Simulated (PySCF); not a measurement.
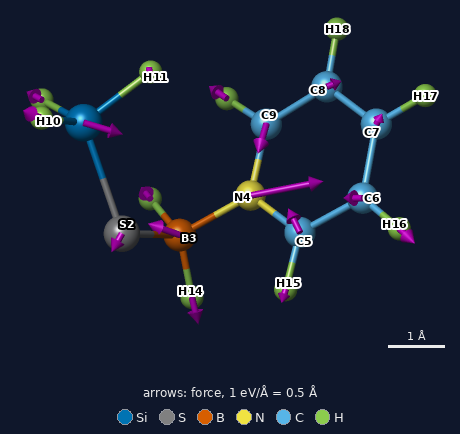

Starting geometry of C5H10BNSSi with the computed forces as purple arrows. A ball-and-stick model, seen face on.

The start comes from GFN2-xTB. Its atoms were then displaced at random by about 0.01 Å.

These are results of PBE0-D3(BJ)/def2-SVP geometry optimisation, gas phase (PySCF), not measurements. 

> Is this structure relaxed? If not, where do the atoms go?

It isn't relaxed: the largest force vector, on the N atom, is 2.70 eV/Å. The final displacements have little in common with the starting forces (cosine between the two patterns 0.00). The largest move after the best rigid fit is that of an H atom, 1.45 Å. Largest moves by element: H 1.45 Å, C 0.86 Å, Si 0.69 Å, S 0.56 Å, B 0.46 Å, N 0.28 Å. Among the contacts that change: B–N 1.518 → 1.617 Å, H–Si 1.438 → 1.495 Å, B–H 1.174 → 1.220 Å, B–S 1.943 → 1.910 Å. Bond angles that change, for instance: S–B–N 101.3° → 111.1°, Si–S–B 103.2° → 97.1°, B–N–C 123.0° → 117.3°. Among other motions, torsion angles change about B–N by about 55°. After 15 geometry steps the energy has fallen by 0.315 eV.

Cost: the PBE0-D3(BJ)/def2-SVP geometry optimisation behind this (19 atoms in its input) took 8.8 min (wall time) on one thread of Arm Neoverse N1, with a peak memory of 0.9 GiB. The host was shared, so the time is rough.
